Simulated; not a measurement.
# Ruthenium, bcc: HSE06 at the PBE geometry

Aim: see what exact exchange does to the levels, and what it costs. Spin polarisation is left out. The cell comes from an earlier PBE relaxation. Exact exchange is dear, so the k-mesh is coarse, and PBE is run on the same mesh for comparison.

Computed with an electronic-structure code (DFT, plane waves (420 eV) with PBE-made PAW files, scalar-relativistic; functionals as named at each step, unless a step says otherwise).

## Step 1: The structure to begin with

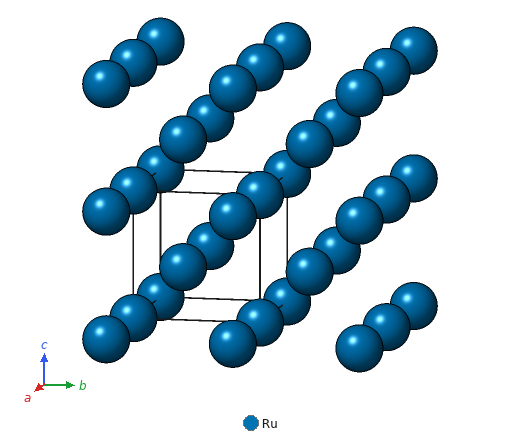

The structure, seen slightly off an axis (ruthenium blue). 2×2×2 conventional cells are drawn; the run uses a primitive one. Any atoms on the faces are drawn again on the opposite ones.

Coordinates:

```xyz
1
Lattice="-1.5274 1.5274 1.5274 1.5274 -1.5274 1.5274 1.5274 1.5274 -1.5274" Properties=species:S:1:pos:R:3 pbc="T T T"
Ru    0.0000    0.0000    0.0000
```

## Step 2: PBE on the coarse mesh

The run with PBE.

input.yaml

```yaml
crystal:
  lattice:
    - [-1.527411264, 1.527411264, 1.527411264]
    - [1.527411264, -1.527411264, 1.527411264]
    - [1.527411264, 1.527411264, -1.527411264]
  atoms:
    - { symbol: Ru, position: [0.0, 0.0, 0.0] }
hamiltonian:
  xc: pbe
  pseudopotentials:
    kind: paw
    paw:
      Ru: "pseudopotentials/Ru.paw"
basis:
  ecutwfc: 420
  fft_grid_basis: typed
kpoints:
  mp_grid: { grid: [7, 7, 7], shift: [0, 0, 0] }
magnetization:
  spin_polarized: false
scf:
  occupations: { method: fermi_dirac, width: 0.1 }
```

Run with:

```bash
$ dft run input.yaml --threads 4 --pin off --max-ram 8192MiB --backend cpu --events-out ev --progress --plain --runs-dir out
```

Log, cut to the lines that bear on the results:

```text
Warning: RAYON_NUM_THREADS=4 ignored (pool sized by the plan → 4); use --threads N
[...]
Pseudopotentials: kind: paw
Pseudopotential: Ru, paw, valence charge 16, recommended cutoff 420 eV (normal), <dir>
Functional definition: PBE
[...]
Crystal: 1 atoms, lattice volume = 14.254 Å³
Basis set: ecut = 420 eV, 321 PW (Γ)
Bands: 12, of which v1, the nominal top of the filled ones, is band 8 counted from 1 (7 counted from 0)
Symmetry: 48 space group operations
Space group: Im-3m (ITA 229), of the structure as read, at distance tolerance 2.4e-5 Å
k-points: 20 of 343
[...]
SCF iter   1: F=—  HF=-5878.102196 eV  |F-HF|=—  |Δ(HF+E_count)|=         —  Δρ=1.30e-2  dr2=4.86e-3  ethr=1.77e-3  ⟨swp⟩=5.0  Hψ=1333  notcnv=0
[...]
SCF iter   6: F=-5878.101369 eV  HF=-5878.101369 eV  |F-HF|=3.01e-9  |Δ(HF+E_count)|=   3.04e-8  Δρ=7.24e-6  dr2=5.38e-9  ethr=4.78e-10  ⟨swp⟩=1.1  Hψ=710  notcnv=0
[...]
SCF converged after 6 iterations
Free energy (F): -5878.101369 eV
[...]
E sigma→0 (E₀):  -5878.068758 eV
Entropy (-TS):   -0.065221 eV (-65.221 meV/atom)
Fermi energy:    22.260172 eV
[...]
```

Run time: 0.23 s. Hardware: 4 threads of Intel Xeon Platinum 8488C (Sapphire Rapids), shared host; peak memory 0.3 GiB.

## Step 3: HSE06 on the coarse mesh

The run with HSE06.

Edit input.yaml of step 2 so:

```diff
@@ -8,3 +8,3 @@
 hamiltonian:
-  xc: pbe
+  xc: hse06
   pseudopotentials:
```

Run with:

```bash
$ dft run input.yaml --threads 4 --pin off --max-ram 8192MiB --backend cpu --events-out ev --progress --plain --runs-dir out
```

Log, cut to the lines that bear on the results:

```text
Warning: RAYON_NUM_THREADS=4 ignored (pool sized by the plan → 4); use --threads N
[...]
Pseudopotentials: kind: paw
Pseudopotential: Ru, paw, valence charge 16, recommended cutoff 420 eV (normal), <dir>
Functional definition: HSE06
[...]
Crystal: 1 atoms, lattice volume = 14.254 Å³
Basis set: ecut = 420 eV, 321 PW (Γ)
Bands: 12, of which v1, the nominal top of the filled ones, is band 8 counted from 1 (7 counted from 0)
Symmetry: 48 space group operations
Space group: Im-3m (ITA 229), of the structure as read, at distance tolerance 2.4e-5 Å
k-points: 20 of 343
[...]
SCF iter   1: F=—  HF=-5878.102360 eV  |F-HF|=—  |Δ(HF+E_count)|=         —  Δρ=1.32e-2  dr2=4.67e-3  ethr=1.77e-3  ⟨swp⟩=6.9  Hψ=970  notcnv=0
[...]
Frozen-core exchange: fock
[...]
SCF 2 stopped early in 6 iterations: F = -5879.603528 eV  dr2 = 7.30e-7
hybrid outer 1: dexx = +1.205e-2 eV, tail = 2.55e-5 eV
[...]
Frozen-core exchange: fock
[...]
hybrid outer 2: dexx = +3.258e-7 eV, tail = 1.06e-7 eV, Δε = 2.39e-3 eV (about 1.62e-4 eV left of the loop's levels)
hybrid SCF converged: 2 outer / 8 inner (+6 warm-up), last move |dexx| = 3.26e-7 eV, tail = 1.06e-7 eV
Stability not checked: this state was not tested for a lower state beside it, because the functional holds exact exchange (a hybrid, or Hartree-Fock), whose exchange loop this test does not read (fock_operator; see scf.lower_state_search)
Free energy (F): -5879.603594 eV
Frozen-core exchange: fock
[...]
E sigma→0 (E₀):  -5879.589034 eV
Entropy (-TS):   -0.029120 eV (-29.120 meV/atom)
Fermi energy:    21.976440 eV
[...]
--- Band table (eV; the first three rows and the last of 20) ---
  k-point 0: bands = ["-55.5146", "-23.4618", "-23.4618", "-23.4618", "13.2459", "18.5294", "18.5294", "18.5294", "22.1058", "22.1058", "39.9552"]
[...]
  guard bands above this table: 1 of the run's 12 bands, where the rule asks 2: the bands that hold charge and the lowest empty level above them stay in the table. The solve was not asked for them (output.publish_guard_bands: true or output.eigenvalues: true publishes all)
```

Run time: 2.5 s. Hardware: 4 threads of Intel Xeon Platinum 8488C (Sapphire Rapids), shared host; peak memory 0.7 GiB.

## Step 4: Side by side

```csv
functional,gap on the mesh,Fermi energy (eV),SCF cycles,exchange loops,CPU time
PBE,none (levels filled in part),22.260,6,-,0.33 s
HSE06,none (levels filled in part),21.976,14,2,6.1 s
```

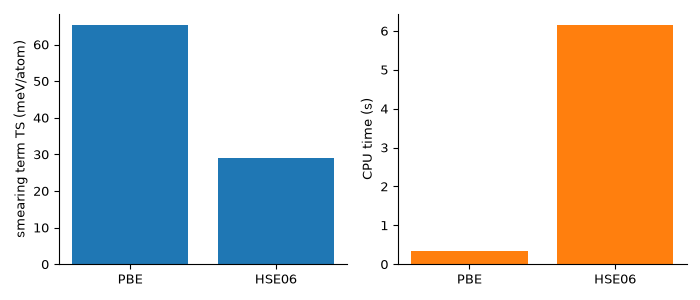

Smearing term and CPU time by functional.

## Step 5: What came out

```
                         quantity                         value
                         PBE: gap  none (levels filled in part)
                       HSE06: gap  none (levels filled in part)
HSE06: SCF cycles, exchange loops                         14, 2
 HSE06: CPU time over that of PBE                            19
```

Neither PBE nor HSE06 shows a clean gap on this mesh. The hybrid took 19 times as much CPU time as PBE on the same settings. HSE06 needed 2 outer loops of the exchange operator. The total energies in the logs cannot be compared from one functional to another.
